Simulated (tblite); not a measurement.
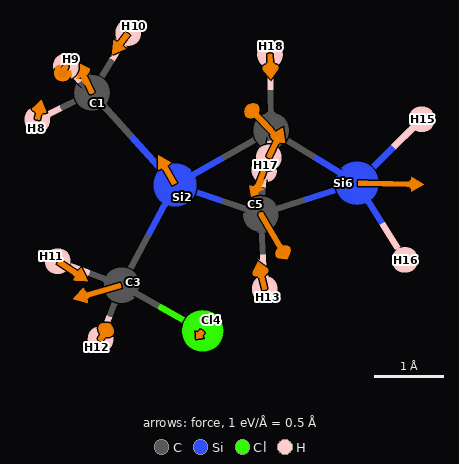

Starting geometry of C4H11ClSi2 with the computed forces as orange arrows. Style: ball-and-stick. Shown at a tilt.

Method: GFN2-xTB geometry optimisation, gas phase (tblite). 

Q: Is this structure relaxed? If not, where do the atoms go?

A: It isn't relaxed: the largest force vector, on a C atom, is 2.53 eV/Å. The final displacements have little in common with the starting forces (cosine between the two patterns 0.24). Over 86 geometry steps the energy falls by 16.4 kcal/mol. The Cl atom moves most after the best rigid fit: 0.67 Å. Largest moves by element: Cl 0.67 Å, H 0.57 Å, C 0.15 Å, Si 0.13 Å. Some distances before and after: C–Si 1.840 → 1.918 Å, C–Si 1.864 → 1.922 Å, C–H 1.126 → 1.087 Å, C–Si 1.863 → 1.900 Å. Among the angles between lasting bonds that change: C–Si–C 107.6° → 117.9°, H–C–H 115.1° → 106.7°, H–C–H 113.8° → 106.7°. Among other motions, torsion angles change about C–Si by about 30°.

The GFN2-xTB geometry optimisation behind this (18 atoms in its input) took 2.7 s (wall time) on one thread of Intel Xeon at 2.5 GHz, with a peak memory of 0.18 GiB. The host was shared, so the time is rough.
